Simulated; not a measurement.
# TiS2 in the CdI2 structure: screened interactions by constrained RPA

Aim: the screened on-site interactions of Ti in TiS2 in the CdI2 structure, for one or more choices of the target bands.

Method: PBE, without spin polarisation; plane waves, no spin–orbit coupling.

## 1. Set-up

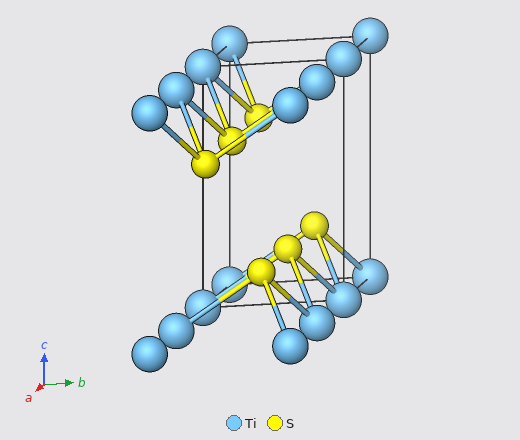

Start, viewed slightly off an axis; titanium blue, sulfur yellow. 3×1×1 cells are drawn. Bonds to atoms that aren't drawn are left out. Some periodic images of atoms are drawn too.

This cell was built for the study (CdI2 prototype, lattice guessed from radii), not taken from an experiment; the compound need not form in this structure.

The cell was relaxed beforehand under PBE with U = 1.95 eV on Ti d, ortho-atomic projectors, D3(BJ) dispersion, from parallel moments.

## 2. Finding isolated groups of bands

Constrained RPA removes the screening that the model will treat itself, so the target bands must be set apart from the rest. This run gives the bands on the mesh of the screening.

input.yaml reads:

```yaml
crystal:
  lattice:
    - [3.406779893, 2.8155e-05, 0.0]
    - [-1.703414329, 2.950343855, 0.0]
    - [0.0, 0.0, 5.558832066]
  atoms:
    - { symbol: Ti, position: [0.0, 0.0, 0.0] }
    - { symbol: S, position: [0.333333333, 0.666666667, 0.254611762] }
    - { symbol: S, position: [0.666666667, 0.333333333, 0.745388238] }
kpoints:
  mp_grid: { grid: [5, 5, 3] }
hamiltonian:
  xc: pbe
scf:
  occupations: { method: fermi_dirac, width: 0.1 }
  n_extra_bands: 16
output:
  eigenvalues: true
  hubbard:
    sites: [{ species: Ti, l: d }, { species: S, l: p }]
    band_weights: true
  write_density: true
  write_potential: true
  elf: true
  volumetric_format: npy
magnetization:
  spin_polarized: false
```

Started as:

```console
dft run input.yaml --threads 4 --pin off --max-ram 8192MiB --backend cpu --events-out ev --progress --plain --runs-dir out
```

Numbers of over 12 decimals in the logs are rounded to 6 here.

Output:

```text
scf.n_extra_bands = 16 over 12 filled bands (N_el = 24.0): the run solves 28 bands
Engine: dft, aarch64-unknown-linux-gnu
Pseudopotentials: kind: paw
Pseudopotential: Ti, paw, valence charge 12, recommended cutoff 420 eV (normal), Ti.paw
Pseudopotential: S, paw, valence charge 6, recommended cutoff 420 eV (normal), S.paw
Functional definition: PBE
  parameter kappa = 0.804
  parameter beta = 0.066725
  exchange = pbe_x(kappa = kappa, mu = beta*pi^2/3)
  correlation = pbe_c(beta = beta)
Crystal: 3 atoms, lattice volume = 55.873 Å³
Basis set: ecut = 420 eV, 1099 PW (Γ)
Bands: 28, of which v1, the nominal top of the filled ones, is band 12 counted from 1 (11 counted from 0)
Symmetry: 12 space group operations
Space group: P-3m1 (ITA 164), of the structure as read, at distance tolerance 3.8e-5 Å
k-points: 12 of 75
Non-local potential: Ti, projectors of the file, l = 0: 3, l = 1: 2, l = 2: 3, l = 3: 1
Non-local potential: S, projectors of the file, l = 0: 2, l = 1: 2, l = 2: 2
PAW form: soft (Blöchl's): semilocal exchange-correlation on the pseudo side does not see the compensation charge
PAW one-centre angular grid: Ti, 590 points (default); XC on 64 Gauss nodes
PAW one-centre angular grid: S, 110 points (default); XC on 64 Gauss nodes
Initial density: superposition of atomic densities (neutral atoms: chi_scale 0, normalization atom), corrected by the library's trained network
Initial wavefunctions: pseudopotential atomic-orbital guess
Functional: x = pbe(κ = 0.804, μ = 0.219515), c = pbe(β = 0.066725)
SCF iter   1: F=—  HF=-4307.608484 eV  |F-HF|=—  |Δ(HF+E_count)|=         —  Δρ=3.38e-3  dr2=1.22e-2  ethr=1.77e-3  ⟨swp⟩=5.0  Hψ=1671  notcnv=0  defer=37
preconditioner: auto → Kerker (q_TF=auto, 2.370 Å⁻¹)  [metal: Δε(μ)=0.173 eV  Ē_g=13.845 eV  σ=0.100 eV  W_gap=0.40  n_scr=10 (ndim 8)  ℏωp=19.9 eV  f_vac=0.006  D(μ)=0.97/eV (n_scr^D=2)]
SCF iter   2: F=—  HF=-4307.607169 eV  |F-HF|=—  |Δ(HF+E_count)|=   1.32e-3  Δρ=1.90e-3  dr2=3.80e-3  ethr=5.07e-5  ⟨swp⟩=1.0  Hψ=432  notcnv=0  defer=44
SCF iter   3: F=—  HF=-4307.607030 eV  |F-HF|=—  |Δ(HF+E_count)|=   1.39e-4  Δρ=2.76e-4  dr2=1.44e-4  ethr=1.58e-5  ⟨swp⟩=1.0  Hψ=263  notcnv=0  defer=44
SCF iter   4: F=—  HF=-4307.607013 eV  |F-HF|=—  |Δ(HF+E_count)|=   1.72e-5  Δρ=1.20e-4  dr2=3.11e-5  ethr=5.98e-7  ⟨swp⟩=1.0  Hψ=263  notcnv=0  defer=44
SCF iter   5: F=—  HF=-4307.607011 eV  |F-HF|=—  |Δ(HF+E_count)|=   1.79e-6  Δρ=3.49e-5  dr2=1.46e-6  ethr=1.30e-7  ⟨swp⟩=1.9  Hψ=303  notcnv=0  defer=44
SCF iter   6: F=—  HF=-4307.607011 eV  |F-HF|=—  |Δ(HF+E_count)|=   2.80e-7  Δρ=1.22e-5  dr2=1.20e-7  ethr=6.07e-9  ⟨swp⟩=2.2  Hψ=340  notcnv=0  defer=44
SCF iter   7: F=-4307.607011 eV  HF=-4307.607011 eV  |F-HF|=5.37e-10  |Δ(HF+E_count)|=   4.57e-8  Δρ=3.31e-6  dr2=1.13e-8  ethr=4.17e-10  ⟨swp⟩=7.1  Hψ=1171  notcnv=0
SCF 1 converged in 7 iterations: F = -4307.607011 eV  dr2 = 1.13e-8
[...]
SCF converged after 7 iterations
Free energy (F): -4307.607011 eV
Harris-Foulkes:  -4307.607011 eV  (|F-HF|=5.37e-10)
Internal energy: -4307.573438 eV  (E = F + TS)
E sigma→0 (E₀):  -4307.590224 eV
Entropy (-TS):   -0.033574 eV (-11.191 meV/atom)
Fermi energy:    8.182708 eV
--- Per-component energies (eV) ---
  E_band       = -205.869384
  E_kinetic    = 485.833029
  E_local      = -1510.283643  (includes V_loc(G=0)·N_el)
  E_nonlocal   = 62.827805
  E_hartree    = 616.228272
  E_xc         = -292.642063
  E_vxc        = -298.087291  (∫ρ·V_xc dr)
  E_paw        = -2246.870963  (= ΣΔE_a)
  E_vpaw       = -178.613571  (= ΣTr[D̂ρ^β])
  E_aug_tail   = 0.000141  (compensation charges beyond the density's cutoff)
  E_ewald      = -1422.666015
  E_smearing   = -0.033574  (= −TS)
  E_closure    = 0.000000  (closes the sum)
  Σ components = -4307.607011   (vs F -4307.607011, Δ=0.00e0)
--- Band table (eV; the first three rows and the last of 12) ---
  k-point 0: bands = [... 8 lower, 5.3593, 8.2534, 8.2534, 8.3276, 8.6892, 8.6892, 9.1226, 11.6196, ... 12 higher]
  k-point 1: bands = [... 8 lower, 5.4031, 6.4758, 8.0802, 8.0802, 8.6720, 8.6720, 9.6758, 11.9041, ... 12 higher]
  k-point 2: bands = [... 8 lower, 5.4981, 5.9199, 7.1489, 7.7936, 8.7326, 9.5447, 9.6624, 11.4919, ... 12 higher]
  k-point 11: bands = [... 8 lower, 4.9152, 5.3118, 5.8531, 6.2884, 9.0198, 9.7794, 9.9124, 11.3310, ... 12 higher]
--- Occupation matrices: 3 shells (Löwdin-built; ε = 2.00e-2, provisional) ---
  Ti0 d_3D: site group D3d (-3m)
  Ti0 d_3D -      Tr n = 1.3623  λ = 0.193 0.205 0.205 0.379 0.379  [3× z2 0.33 (T2g 1.00) Eg(0.67) | 2× xz 0.34 (Eg 1.00) Eg(1.00)]
  S1 p_3P: site group C3v (3m)
  S1 p_3P -      Tr n = 2.2558  λ = 0.747 0.747 0.762  [3× z 0.33 E(0.67)]
  S2 p_3P: site group C3v (3m)
  S2 p_3P -      Tr n = 2.2558  λ = 0.747 0.747 0.762  [3× z 0.33 E(0.67)]
  Tr n, λ and their labels are of the run-group-symmetrised matrices; stabiliser: 24 of 24 elements of G0×{1,Θ} (closed), max defect 1.5e-15 at τ = 4.2e-3
```

Elapsed: 1.1 s, on 4 threads of Arm Neoverse V1, shared host; peak memory 0.31 GiB; 1.9 s of CPU time.

Groups of bands that stay apart from their neighbours at every point of the mesh, lie near the Fermi energy and have the count of the wanted orbitals are tried as targets.

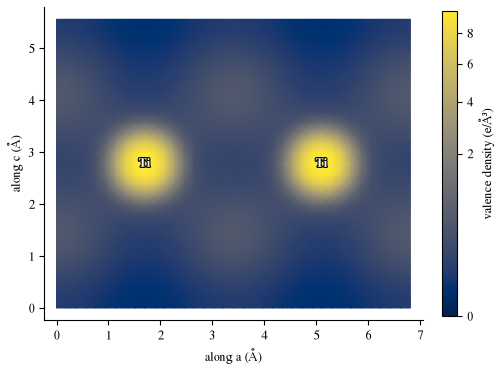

Valence density in the ac plane at fractional y = 0.000, with atoms of Ti within 0.2 Å of it. It is the smooth field of the valence electrons, not physical close to the nuclei. The map starts off the cell's origin, so that atoms lie inside it. The colour scale is stretched toward low values.

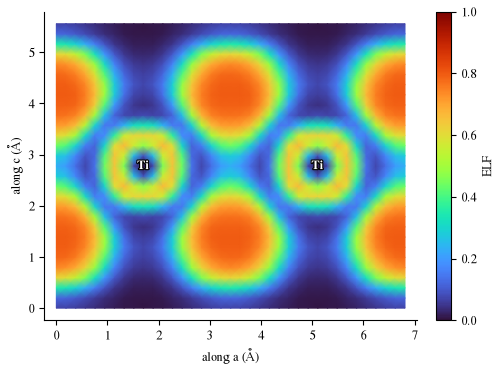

ELF in the ac plane at fractional y = 0.000, with atoms of Ti within 0.2 Å of it. It is the smooth field of the valence electrons, not physical close to the nuclei. The map starts off the cell's origin, so that atoms lie inside it.

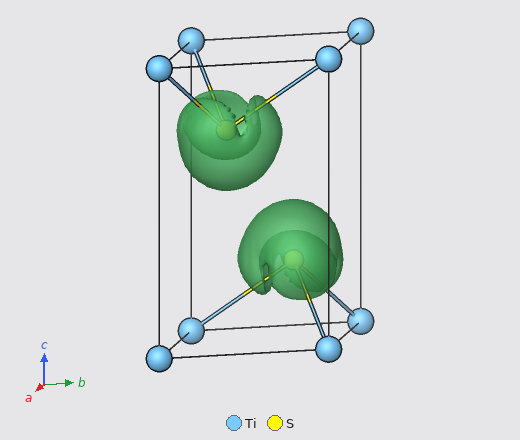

Surface of ELF = 0.83. Bonds to atoms that aren't drawn are left out.

## 3. Target: d shell with ligand p, bands v6 to c5 (loose bound)

With the ligand bands in the model the orbitals are more compact and transitions between ligand and shell no longer screen. The screening is solved for all empty bands at once, to a loose bound.

input.yaml, the sections that differ from step 2:

```yaml
output:
  eigenvalues: true
  crpa:
    kmesh: [5, 5, 3]
    target_bands: [v6, c5]
    projections: [{ species: Ti, l: d }, { species: S, l: p }]
    accuracy: low
# crystal, kpoints, hamiltonian, scf, magnetization: as in step 2
```

Output:

```text
[...]
Crystal: 3 atoms, lattice volume = 55.873 Å³
Basis set: ecut = 420 eV, 1099 PW (Γ)
Bands: 28, of which v1, the nominal top of the filled ones, is band 12 counted from 1 (11 counted from 0)
Symmetry: 12 space group operations
[...]
k-points: 12 of 75
[...]
SCF iter   1: F=—  HF=-4307.608483 eV  |F-HF|=—  |Δ(HF+E_count)|=         —  Δρ=3.38e-3  dr2=1.22e-2  ethr=1.77e-3  ⟨swp⟩=5.0  Hψ=1671  notcnv=0  defer=37
[...]
SCF iter   7: F=-4307.607011 eV  HF=-4307.607011 eV  |F-HF|=5.16e-10  |Δ(HF+E_count)|=   4.57e-8  Δρ=3.31e-6  dr2=1.12e-8  ethr=4.17e-10  ⟨swp⟩=7.1  Hψ=1171  notcnv=0
SCF 1 converged in 7 iterations: F = -4307.607011 eV  dr2 = 1.12e-8
[...]
NSCF: frozen V_eff on 12 k-points
[...]
cRPA screening: q 1/75
cRPA screening: q 2/75
cRPA screening: q 4/75
cRPA screening: q 6/75 (q-point 5)
cRPA screening: q 8/75 (q-point 6)
cRPA screening: q 10/75 (q-point 7)
cRPA screening: q 12/75 (q-point 8)
cRPA screening: q 14/75 (q-point 9)
cRPA screening: q 16/75
cRPA screening: q 18/75 (q-point 17)
cRPA screening: q 20/75 (q-point 18)
cRPA screening: q 22/75 (q-point 19)
[...]
cRPA screening: q 68/75 (q-point 42)
cRPA screening: q 70/75 (q-point 43)
cRPA screening: q 72/75 (q-point 44)
cRPA screening: q 74/75 (q-point 45)
SCF converged after 7 iterations
Free energy (F): -4307.607011 eV
[...]
Internal energy: -4307.573438 eV  (E = F + TS)
E sigma→0 (E₀):  -4307.590224 eV
Entropy (-TS):   -0.033574 eV (-11.191 meV/atom)
Fermi energy:    8.182708 eV
[...]
--- Band table (eV; the first three rows and the last of 12) ---
  k-point 0: bands = [... 8 lower, 5.3593, 8.2534, 8.2534, 8.3276, 8.6892, 8.6892, 9.1226, 11.6196, ... 12 higher]
  k-point 1: bands = [... 8 lower, 5.4031, 6.4758, 8.0802, 8.0802, 8.6720, 8.6720, 9.6758, 11.9041, ... 12 higher]
  k-point 2: bands = [... 8 lower, 5.4981, 5.9199, 7.1489, 7.7936, 8.7326, 9.5447, 9.6624, 11.4919, ... 12 higher]
  k-point 11: bands = [... 8 lower, 4.9152, 5.3118, 5.8531, 6.2884, 9.0198, 9.7794, 9.9124, 11.3310, ... 12 higher]
--- cRPA (band scheme, projected local orbitals): target bands 7..17 (1-based), 11 Wannier function(s), 5×5×3 mesh, 34 bands' worth read of 39 solved, ecut_chi 136.0 eV, v(q+G=0) probe_charge, pair densities all_electron ---
  χ-basis size per q: N_G = 196..214
  window electrons = 12.0000, filled by tetrahedron_uncorrected; constrained ε̄⁻¹(q = 0, 0) head = 0.416198; min gauge Gram eig = 0.7169
  Kanamori averages over each shell's own Wannier functions (sites counted from 0, functions from 1):
  Each shell's averages of U are screened by what lies outside the whole window alone: parameters of one model of all the shells.
    Site 0, 3D, 5 of 5 d orbitals (Wannier functions 1, 2, 3, 4, 5; wannier90's mr 1, 2, 3, 4, 5):
      screened: U = 8.7572 eV, U' = 7.8157 eV, J = 0.4762 eV
      screened, to within: U = 2.1e-1 eV, U' = 2.1e-1 eV, J = 7.1e-3 eV
      bare: V = 17.0028 eV, V' = 15.8383 eV, J = 0.5879 eV
    Site 1, 3P, 3 of 3 p orbitals (Wannier functions 6, 7, 8; wannier90's mr 1, 2, 3):
      screened: U = 6.0360 eV, U' = 5.1050 eV, J = 0.4651 eV
      screened, to within: U = 8.0e-2 eV, U' = 8.0e-2 eV, J = 7.9e-3 eV
      bare: V = 12.5283 eV, V' = 11.1501 eV, J = 0.6890 eV
    Site 2, 3P, 3 of 3 p orbitals (Wannier functions 9, 10, 11; wannier90's mr 1, 2, 3):
      screened: U = 6.0360 eV, U' = 5.1050 eV, J = 0.4651 eV
      screened, to within: U = 8.0e-2 eV, U' = 8.0e-2 eV, J = 7.9e-3 eV
      bare: V = 12.5283 eV, V' = 11.1501 eV, J = 0.6890 eV
  Hermiticity witness max|P − P†| over intra, direct and exchange elements: 8.88e-15 eV (screened), 2.78e-17 eV (bare)
  Reality witness max|Im| over intra, direct and exchange elements: 2.43e-14 eV (screened), 3.16e-16 eV (bare)
```

Elapsed: 3.1 min, on 4 threads; peak memory 0.55 GiB; 12 min of CPU time.

On average 43 % of these bands' weight lies on the d shell and 51 % on ligand p.

crpa.toml:

```text
format = "dft-crpa/5"
scheme = "band"
gauge = "projected_orbitals"
pair_densities = "all_electron"
channels = "unpolarised"
target_bands = [7, 17] # 1-based inclusive; [v6, c5]
n_wann = 11
kmesh = [5, 5, 3]
coulomb_singularity = "probe_charge" # how the value at q + G = 0 is made
n_bands = 34 # of the sum over states
n_bands_solved = 39 # n_bands and the guard bands above it
multiplets_cut = [] # where n_bands ends inside a multiplet, whose members the sum reads at an even weight
ecut_chi_ev = 136.0 # of the sum over states
n_g_chi_min = 196 # of the sum over states
n_g_chi_max = 214 # of the sum over states
occupation_method = "tetrahedron_uncorrected" # the fill of the pass's bands
window_electrons = 11.999999999999995
eps_inv_head = 0.41619818111633733 # over all bands where the run has bounds, under no bound itself
head_ev = 1.0630162793553988 # what the value at q + G = 0 adds to the screened u_ev, u_prime_ev and u_bar_ev
gauge_min_gram_eig = 0.7169017318343575
accuracy = "low"
bounded_pairs = "on_site"
relative_bound_asked = 0.05 # of a bounded pair's interaction with itself less a negative term about q + G = 0
relative_bound = 0.03610503824163936 # the widest that a transfer ended at; inf where a lower bound tells none
atom_cut_share = 0.011976366631426592 # the most of relative_bound that the cut of the atoms' weakest response takes off q + G = 0
n_iterations_per_q = [1, 1, 1, 1, 1, 1, 1, 1, 1, 1, 1, 1, 1, 1, 1, 1, 1, 1, 1, 1, 1, 1, 1, 1, 1, 1, 1, 1, 1, 1, 1, 1, 1, 1, 1, 1, 1, 1, 1, 1, 1, 1, 1, 1, 1, 1, 1, 1, 1, 1, 1, 1, 1, 1, 1, 1, 1, 1, 1, 1, 1, 1, 1, 1, 1, 1, 1, 1, 1, 1, 1, 1, 1, 1, 1] # Sternheimer iterations of each transfer, or of the one that it is turned from
solved_q = [0, 1, 3, 4, 5, 6, 7, 8, 15, 16, 17, 18, 19, 20, 21, 22, 23, 24, 25, 26, 27, 28, 29, 30, 31, 32, 33, 34, 35, 36, 37, 38, 39, 40, 41, 42, 43, 44] # counted from 0 in that order: the transfers that were solved themselves
n_responses = 1983 # of points of the mesh and spins, over the transfers in solved_q
omitted_band_gap_ev = 19.888969435541664 # the levels above the bands read over the highest of their spin channel that holds electrons, at the least
largest_band_residual_ev = 1.8040370530126543e-6
dielectric_floor = 0.9724743726280146 # under the dielectric matrices' eigenvalues off q + G = 0

[[shells]]
site = 0 # counted from 0, as a deck's `site` is
l = "d"
label = "3D" # of the pseudo-atomic shell
wannier_functions = [1, 2, 3, 4, 5] # counted from 1, as the tensor files' indices are
mr = [1, 2, 3, 4, 5] # each function's real harmonic by wannier90's number, 1 to 2l+1, in the order of wannier_functions

[shells.screened]
u_ev = 8.757208212826717
u_prime_ev = 7.815688444667943
j_ev = 0.47621081193096526

[shells.screened_half_width]
u_ev = 0.20958611886261064
u_prime_ev = 0.20940395693755504
j_ev = 0.007014218288608124

[shells.bare]
v_ev = 17.00279632433506
v_prime_ev = 15.83829162159303
j_ev = 0.5878817229375877

[[shells]]
site = 1 # counted from 0, as a deck's `site` is
l = "p"
label = "3P" # of the pseudo-atomic shell
wannier_functions = [6, 7, 8] # counted from 1, as the tensor files' indices are
mr = [1, 2, 3] # each function's real harmonic by wannier90's number, 1 to 2l+1, in the order of wannier_functions

[shells.screened]
u_ev = 6.036007363015315
u_prime_ev = 5.105017517579483
j_ev = 0.46509900719257824

[shells.screened_half_width]
u_ev = 0.0792128609744331
u_prime_ev = 0.0792125025051041
j_ev = 0.007801532169960919

[shells.bare]
v_ev = 12.528344713293556
v_prime_ev = 11.150057057615276
j_ev = 0.6889534656149457

[[shells]]
site = 2 # counted from 0, as a deck's `site` is
l = "p"
label = "3P" # of the pseudo-atomic shell
wannier_functions = [9, 10, 11] # counted from 1, as the tensor files' indices are
mr = [1, 2, 3] # each function's real harmonic by wannier90's number, 1 to 2l+1, in the order of wannier_functions

[shells.screened]
u_ev = 6.03600735329453
u_prime_ev = 5.10501752243987
j_ev = 0.4650990079838337

[shells.screened_half_width]
u_ev = 0.07921285793513289
u_prime_ev = 0.0792124994601977
j_ev = 0.0078015041225924335

[shells.bare]
v_ev = 12.528344713293556
v_prime_ev = 11.15005705761527
j_ev = 0.6889534656149457
```

```csv
shell,U (eV),U′ (eV),J (eV),bare U (eV),bare J (eV)
Ti1 d,8.76,7.82,0.48,17.00,0.59
S2 p,6.04,5.11,0.47,12.53,0.69
S3 p,6.04,5.11,0.47,12.53,0.69
```

(Part 1 of 2 ends here.)

[Logs and program files are shortened in this print: banners, set-up blocks, solver, clock and traceback lines can be left out without a mark of their own.]

[Logs are printed without paths, hosts, clocks, repeated set-up lines and the standing remarks that a program may print on its own settings, such as how far it seeks lower states.]

[Hosts, paths, dates, database ids (printed as entryN), source tags and the programs' standing remarks are cut or masked in the printed files.]

[Where a cell is said to come from a database of computed structures, the database is the Materials Project.]
